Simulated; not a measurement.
# 1T-PbCl2 bilayer (AA) in a perpendicular field, part 2 of 3

Wanted: the out-of-plane response of the 1T-PbCl2 bilayer (AA). A positive field points along +c.

Plane-wave DFT, PBE-D3(BJ), built-in PAW.

So far. Step 2 (Relaxation): The lattice constant a goes from 3.375 to 4.341 Å.

## Step 3: Atoms held, field 0, start network

A sawtooth potential applies the field, turning back in the middle of the vacuum. With the dipole correction the typed value is the field outside the slab. The induced dipole is small, so the SCF threshold is tight.

The cell differs from the one that the last finished run ended in (c 48.789 → 26.754 Å).

File input.yaml:

```yaml
crystal:
  lattice:
    - [4.3410884479, 0.0, 0.0]
    - [-2.1705442239, 3.7594928759, 0.0]
    - [0.0, 0.0, 26.7539950025]
  atoms:
    - { symbol: Cl, position: [0.6666666667, 0.3333333333, 0.3363983584] }
    - { symbol: Pb, position: [0.0, 0.0, 0.3928285162] }
    - { symbol: Cl, position: [0.3333333333, 0.6666666667, 0.4488653872] }
    - { symbol: Cl, position: [0.6666666667, 0.3333333333, 0.5511346128] }
    - { symbol: Pb, position: [0.0, 0.0, 0.6071714838] }
    - { symbol: Cl, position: [0.3333333333, 0.6666666667, 0.6636016416] }
kpoints:
  mp_grid: { grid: [18, 18, 1] }
  band_path:
    path: [[0, 0, 0], [0.5, 0, 0], [0.33333333, 0.33333333, 0], [0, 0, 0]]
    npoints: 16
hamiltonian:
  xc: pbe
  dispersion: d3bj
scf:
  occupations: { method: fermi_dirac, width: 0.02585 }
  convergence: { dr2_threshold: 1.0e-10 }
efield:
  axis: 3
  dipole_correction: true
  ramp_position: 0.97
  ramp_width: 0.06
  amplitude: 0
output:
  dos: { projected: true, e_range: [-6, 5] }
  write_potential: true
  write_density: true
  volumetric_format: npy
  elf: true
```

Started as:

```bash
> dft run input.yaml --threads 2 --pin off --max-ram 3072MiB --backend cpu --events-out ev --progress --plain --runs-dir out
```

Numbers of over 12 decimals in the logs are rounded to 6 here.

Log:

```text
[...]
Crystal: 6 atoms, lattice volume = 436.633 Å³
Basis set: ecut = 420 eV, 8603 PW (Γ)
Bands: 34, of which v1, the nominal top of the filled ones, is band 28 counted from 1 (27 counted from 0)
Symmetry: 6 space group operations
k-points: 37 of 324 (time reversal used)
[...]
SCF iter   1: F=—  HF=-28138.722373 eV  |F-HF|=—  |Δ(HF+E_count)|=         —  Δρ=7.31e-4  dr2=9.17e-3  ethr=1.77e-3  p=0.000 e·Å  D=2.26e-15 V/Å  ΔV_dip=-0.00 eV  dr2_dipole=1.25e-9  V_vac-E_F(+/−)=5.84/5.84 eV  ⟨swp⟩=11.2  Hψ=7040  notcnv=0
efield: sawtooth ramp at fractional position 0.9700 (set: `efield.ramp_position`, or a place that a band, a saddle search or an elastic batch's reference lends), width 0.0600; the density the first Hamiltonian is built on has a dipole p = 0.000 e·Å; the dipole correction subtracts the counter field D = 2.26e-15 V/Å, which shifts the + side's vacuum level by -0.00 eV against the − side's; the planar-averaged density in the ramp window peaks in size at 2.6e-6 e/Å³
[...]
SCF iter   2: F=—  HF=-28138.722388 eV  |F-HF|=—  |Δ(HF+E_count)|=   1.52e-5  Δρ=4.49e-4  dr2=2.96e-3  ethr=1.64e-5  p=0.000 e·Å  D=8.66e-6 V/Å  ΔV_dip=-0.00 eV  dr2_dipole=2.55e-9  V_vac-E_F(+/−)=5.75/5.75 eV  ⟨swp⟩=2.5  Hψ=2770  notcnv=0  defer=66
[...]
SCF iter  10: F=-28138.722350 eV  HF=-28138.722350 eV  |F-HF|=3.27e-11  |Δ(HF+E_count)|=  7.28e-12  Δρ=3.63e-8  dr2=1.35e-11  ethr=1.00e-12  p=0.000 e·Å  D=2.44e-7 V/Å  ΔV_dip=-0.00 eV  dr2_dipole=3.09e-12  V_vac-E_F(+/−)=5.75/5.75 eV  ⟨swp⟩=7.1  Hψ=3368  notcnv=0
SCF 1 converged in 10 iterations: F = -28138.722350 eV  dr2 = 1.35e-11
[...]
NSCF: frozen V_eff on 49 k-points
efield: sawtooth ramp at fractional position 0.9700 (kept from the solve that this one continues, or follows in the run), width 0.0600; the density the first Hamiltonian is built on has a dipole p = 0.000 e·Å; the dipole correction subtracts the counter field D = 2.44e-7 V/Å, which shifts the + side's vacuum level by -0.00 eV against the − side's; the planar-averaged density in the ramp window peaks in size at 1.9e-7 e/Å³
[...]
SCF converged after 10 iterations
Free energy (F): -28138.722350 eV
[...]
Internal energy: -28138.722350 eV  (E = F + TS)
E sigma→0 (E₀):  -28138.722350 eV
Fermi energy:    -1.368805 eV
Dipole field:    D = -0.000001 V/Å  (p = -0.000003 e·Å, saw-weighted, corrected)
Work function:   Φ+ = 5.7528 eV   Φ− = 5.7528 eV
Levels:          The Fermi level and band energies are counted from a zero that moves with the ramp; work functions are not
[...]
--- Band table (eV; the first three rows and the last of 37) ---
  k-point 0: bands = [... 24 lower, -4.1682, -3.9091, -3.6903, -3.2296, 0.0713, 0.2317, 1.8591, 1.8591, ... 2 higher]
  k-point 1: bands = [... 24 lower, -4.1467, -3.8915, -3.6148, -3.2277, 0.1447, 0.2992, 1.8318, 1.8855, ... 2 higher]
  k-point 2: bands = [... 24 lower, -4.1085, -3.8556, -3.4497, -3.2248, 0.3381, 0.4837, 1.7114, 1.8045, ... 2 higher]
  k-point 36: bands = [... 24 lower, -3.8950, -3.8949, -3.0695, -2.8538, 2.0609, 2.0609, 2.2696, 2.2696, ... 2 higher]
```

The job ended after 93 s (2 threads of Arm Neoverse N1, shared host; peak memory 0.94 GiB).

Numbers from this step:

- dipole along the normal: -3.27e-6 e·Å
- gap along the path: 2.925 eV
- smallest direct gap along the path: 3.301 eV
- ionisation energy, upper face: 7.238 eV
- electron affinity, upper face: 4.313 eV
- gap, the smaller of path and mesh: 2.925 eV

Running mean over a fixed 2.5 Å (it still follows the layers) of the planar mean; the ramp of the sawtooth is left out. Table of electron's electrostatic potential energy less the Fermi level by z:

```
z (Å)  electron's electrostatic potential energy less the Fermi level (eV)
    4                                                                 5.75
    6                                                                 5.74
    8                                                                 2.72
   10                                                                -4.39
   12                                                                -1.20
   14                                                                 1.50
   16                                                                -4.47
   18                                                               0.0237
   20                                                                 5.62
   22                                                                 5.75
```

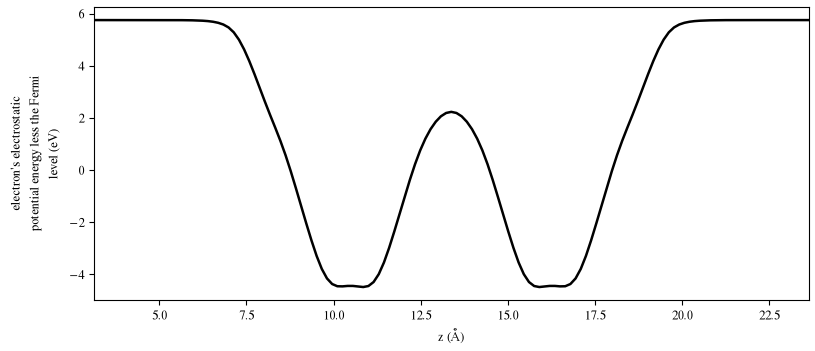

Electron's electrostatic potential energy less the Fermi level, plotted against z.

The density of states has structure finer than the step of the table below, so its rows give means over 0.5 eV, whole bins alone (the curve runs from -6 to 3.02 eV). Peaks (eV: height): -3.46: 15.7, -2.83: 42.5, -2.66: 18.8, -1.86: 18.6, -1.70: 32.0, 2.49: 7.43.

Table of density of states by energy, zero at the Fermi level of the run, which the smearing sets inside the gap; means over each step:

```
energy (eV)  density of states (states/eV a cell)
       -5.0                                     0
       -4.5                                  3.18
       -4.0                                  7.98
       -3.5                                  8.72
       -3.0                                  12.0
       -2.5                                  7.78
       -2.0                                  4.45
       -1.5                                  4.07
       -1.0                                     0
       -0.5                                     0
        0.0                                     0
        0.5                                     0
        1.0                                     0
        1.5                                 0.298
        2.0                                  1.24
        2.5                                  4.14
```

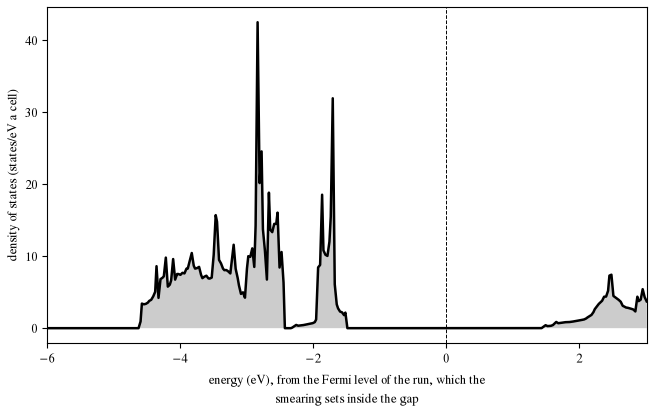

Density of states against energy.

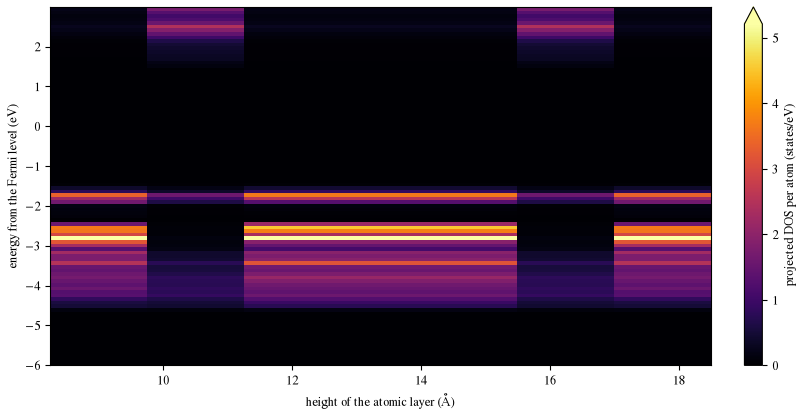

Projected DOS per atom over height of the atomic layer and energy from the Fermi level. Layers: Cl Pb Cl Cl Pb Cl from below.

Electronic bands along the path, in eV, zero at the Fermi level of the run, which the smearing sets inside the gap:

```
point  band 25  band 26  band 27  band 28  band 29  band 30  band 31  band 32
    Γ    -2.80    -2.54    -2.32    -1.86     1.44     1.60     3.23     3.23
    M    -2.67    -2.67    -1.87    -1.84     2.39     2.42     3.93     3.98
    K    -2.53    -2.53    -1.70    -1.49     3.43     3.43     3.64     3.64
    Γ    -2.80    -2.54    -2.32    -1.86     1.44     1.60     3.23     3.23
```

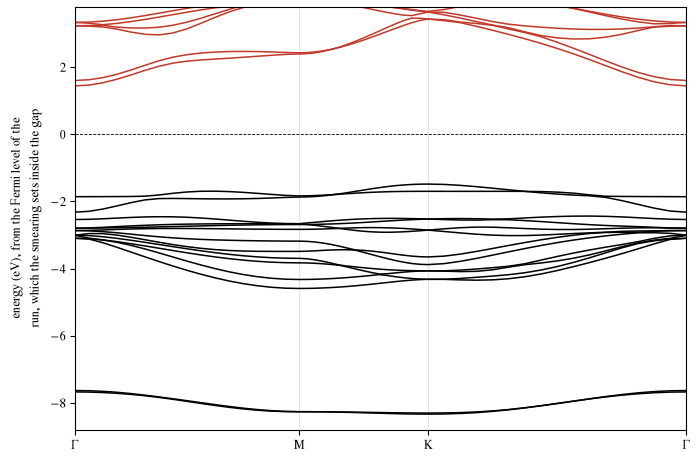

Electronic bands along the path; lines of filled and empty bands in two colours.

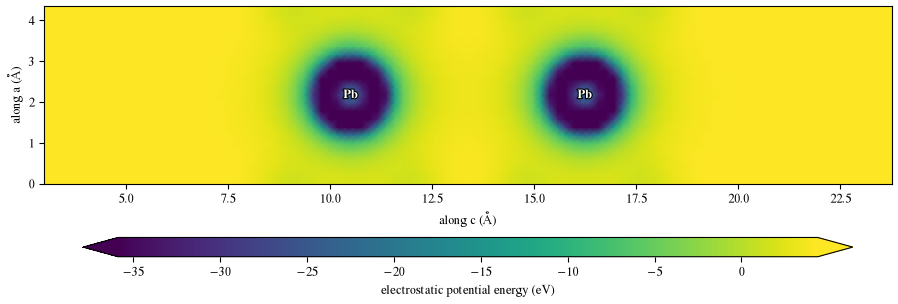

Electrostatic potential energy in the ca plane at fractional y = 0.000, with atoms of Pb within 0.2 Å of it. With pseudopotentials it is smooth inside the atoms' cores, unlike the true potential. The map starts off the cell's origin, so that atoms lie inside it. The far vacuum is left out of the map.

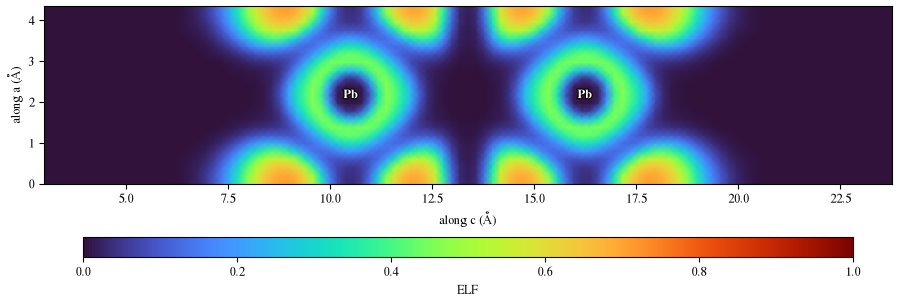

ELF in the ca plane at fractional y = 0.000, with atoms of Pb within 0.2 Å of it. It is the smooth field of the valence electrons, not physical close to the nuclei. The map starts off the cell's origin, so that atoms lie inside it. The far vacuum is left out of the map.

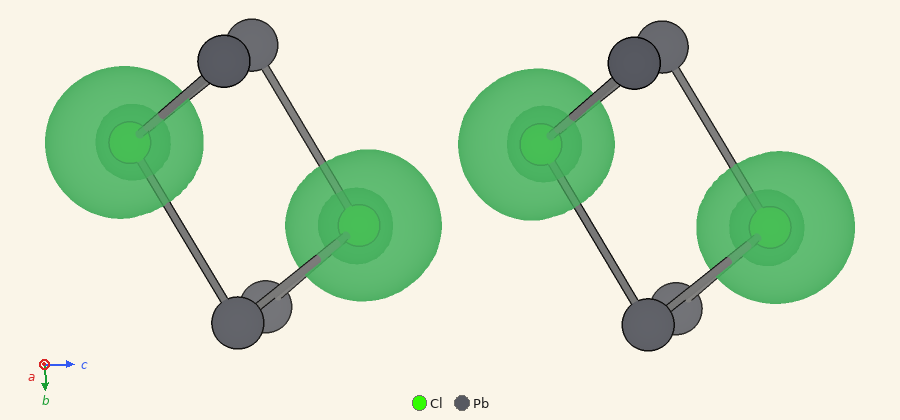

Surface of ELF = 0.81.

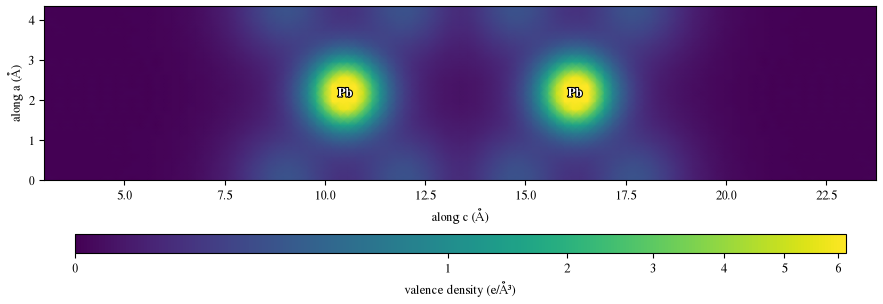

Valence density in the ca plane at fractional y = 0.000, with atoms of Pb within 0.2 Å of it. It is the smooth field of the valence electrons, not physical close to the nuclei. The map starts off the cell's origin, so that atoms lie inside it. The colour scale is stretched toward low values. The far vacuum is left out of the map.

The gap is 2.93 eV, with the valence edge 7.24 eV and the conduction edge 4.31 eV under the upper vacuum level. Spin-orbit coupling, left out in this run, matters for the bands of elements this heavy.

## Step 4: Single point, field 0.1 V/Å

Edit input.yaml of step 3 so:

```diff
@@ -26,7 +26,6 @@
   dipole_correction: true
-  ramp_position: 0.97
-  ramp_width: 0.06
-  amplitude: 0
+  ramp_position: 0.9522
+  ramp_width: 0.0957
+  amplitude: 0.1
 output:
-  dos: { projected: true, e_range: [-6, 5] }
   write_potential: true
@@ -34,2 +33 @@
   volumetric_format: npy
-  elf: true
```

Log:

```text
[...]
Crystal: 6 atoms, lattice volume = 436.633 Å³
Basis set: ecut = 420 eV, 8603 PW (Γ)
Bands: 34, of which v1, the nominal top of the filled ones, is band 28 counted from 1 (27 counted from 0)
Symmetry: 6 space group operations
k-points: 37 of 324 (time reversal used)
[...]
k-point 0: bands = [... 24 lower, -4.1024, -3.9353, -3.6659, -3.2189, 0.0297, 0.2723, 1.8060, 1.8060, ... 2 higher]
  k-point 1: bands = [... 24 lower, -4.0835, -3.9016, -3.6047, -3.2141, 0.1022, 0.3408, 1.7651, 1.8330, ... 2 higher]
  k-point 2: bands = [... 24 lower, -4.0500, -3.8480, -3.4654, -3.1992, 0.2940, 0.5266, 1.6550, 1.8600, ... 2 higher]
  k-point 36: bands = [... 24 lower, -3.8854, -3.8589, -3.1026, -2.8210, 2.0215, 2.0315, 2.2444, 2.2970, ... 2 higher]
[key lines of the parts left out:]
SCF converged after 12 iterations
Free energy (F): -28138.725927 eV
Fermi energy:    -1.371515 eV
Dipole field:    D = 0.029648 V/Å  (p = 0.071540 e·Å, saw-weighted, corrected)
```

Elapsed: 97 s, on 2 threads; peak memory 0.93 GiB.

The dipole is 0.0715 e·Å, and the gap 2.851 eV.

## Step 5: Atoms held, field -0.1 V/Å

Edit input.yaml of step 4 so:

```diff
@@ -28,3 +28,3 @@
   ramp_width: 0.0957
-  amplitude: 0.1
+  amplitude: -0.1
 output:
```

Log:

```text
[...]
Crystal: 6 atoms, lattice volume = 436.633 Å³
Basis set: ecut = 420 eV, 8603 PW (Γ)
Bands: 34, of which v1, the nominal top of the filled ones, is band 28 counted from 1 (27 counted from 0)
Symmetry: 6 space group operations
k-points: 37 of 324 (time reversal used)
[...]
k-point 0: bands = [... 24 lower, -4.1022, -3.9351, -3.6657, -3.2188, 0.0299, 0.2725, 1.8062, 1.8062, ... 2 higher]
  k-point 1: bands = [... 24 lower, -4.0833, -3.9014, -3.6045, -3.2139, 0.1023, 0.3410, 1.7653, 1.8332, ... 2 higher]
  k-point 2: bands = [... 24 lower, -4.0498, -3.8478, -3.4652, -3.1990, 0.2942, 0.5268, 1.6551, 1.8602, ... 2 higher]
  k-point 36: bands = [... 24 lower, -3.8852, -3.8588, -3.1024, -2.8209, 2.0217, 2.0317, 2.2445, 2.2972, ... 2 higher]
[key lines of the parts left out:]
SCF converged after 12 iterations
Free energy (F): -28138.725927 eV
Fermi energy:    -1.371327 eV
Dipole field:    D = -0.029648 V/Å  (p = -0.071540 e·Å, saw-weighted, corrected)
```

It took 96 s on 2 threads; peak memory 0.91 GiB; 3.2 min of CPU time.

The dipole is -0.0715 e·Å, and the gap 2.851 eV.

## Step 6: Atoms held, field 0.2 V/Å

Edit input.yaml of step 5 so:

```diff
@@ -28,3 +28,3 @@
   ramp_width: 0.0957
-  amplitude: -0.1
+  amplitude: 0.2
 output:
```

Log:

```text
[...]
Crystal: 6 atoms, lattice volume = 436.633 Å³
Basis set: ecut = 420 eV, 8603 PW (Γ)
Bands: 34, of which v1, the nominal top of the filled ones, is band 28 counted from 1 (27 counted from 0)
Symmetry: 6 space group operations
k-points: 37 of 324 (time reversal used)
[...]
k-point 0: bands = [... 24 lower, -4.0044, -3.9927, -3.6133, -3.1875, -0.0490, 0.3486, 1.7211, 1.7211, ... 2 higher]
  k-point 1: bands = [... 24 lower, -3.9883, -3.9259, -3.5776, -3.1755, 0.0226, 0.4178, 1.6755, 1.7484, ... 2 higher]
  k-point 2: bands = [... 24 lower, -3.9590, -3.8317, -3.4933, -3.1384, 0.2133, 0.6042, 1.5677, 1.8254, ... 2 higher]
  k-point 36: bands = [... 24 lower, -3.8418, -3.7904, -3.1727, -2.7516, 1.9480, 1.9605, 2.1641, 2.3647, ... 2 higher]
[key lines of the parts left out:]
SCF converged after 12 iterations
Free energy (F): -28138.736659 eV
Fermi energy:    -1.374389 eV
Dipole field:    D = 0.059303 V/Å  (p = 0.143099 e·Å, saw-weighted, corrected)
```

The job ended after 97 s (2 threads; peak memory 0.92 GiB).

The dipole is 0.143 e·Å, and the gap 2.703 eV.

[end of part 2 of 3]

[Logs are printed without paths, hosts, clocks, repeated set-up lines and the standing remarks that a program may print on its own settings, such as how far it seeks lower states.]

[Hosts, paths, dates, database ids (printed as entryN), source tags and the programs' standing remarks are cut or masked in the printed files.]

[Maps of the electrostatic potential energy from the program leave out the sawtooth potential of an applied field or a dipole correction, so their vacuum need not be flat; planar profiles and work functions include it.]
